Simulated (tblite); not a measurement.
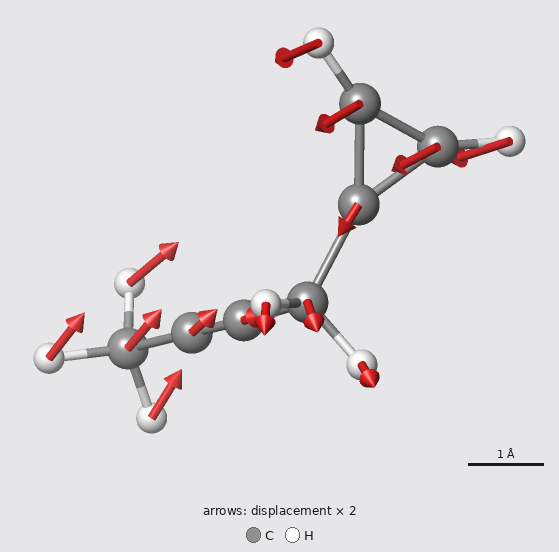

A relaxation of C$_{7}$H$_{7}$ (charge +1). The starting structure is drawn; red arrows show the displacements, magnified 2 times. The two geometries are superimposed by the best rigid fit.

A ball-and-stick model, seen from a free direction.

All numbers below come from GFN2-xTB geometry optimisation, gas phase in tblite. 

Question: What did the optimiser do to the structure, and how much energy did it gain?

Answer: Over 59 geometry steps the energy falls by 8.54 kcal/mol. The atom that moves furthest after the best rigid fit is an H atom (0.62 Å). Largest moves by element: H 0.62 Å, C 0.48 Å. Some distances before and after: C–C 2.453 → 2.018 Å, C–C 1.494 → 1.435 Å, C–H 1.119 → 1.090 Å, C–C 1.380 → 1.408 Å. Bond angles that change, for instance: C–C–C 110.9° → 87.9°, C–C–H 105.0° → 111.9°, C–C–H 108.7° → 115.4°.

Time and hardware: the GFN2-xTB geometry optimisation behind this (14 atoms in its input) took 0.31 s of wall time on one thread of Intel Xeon Platinum 8375C, with a peak memory of 0.18 GiB. The host was shared with other jobs, which can slow a run.
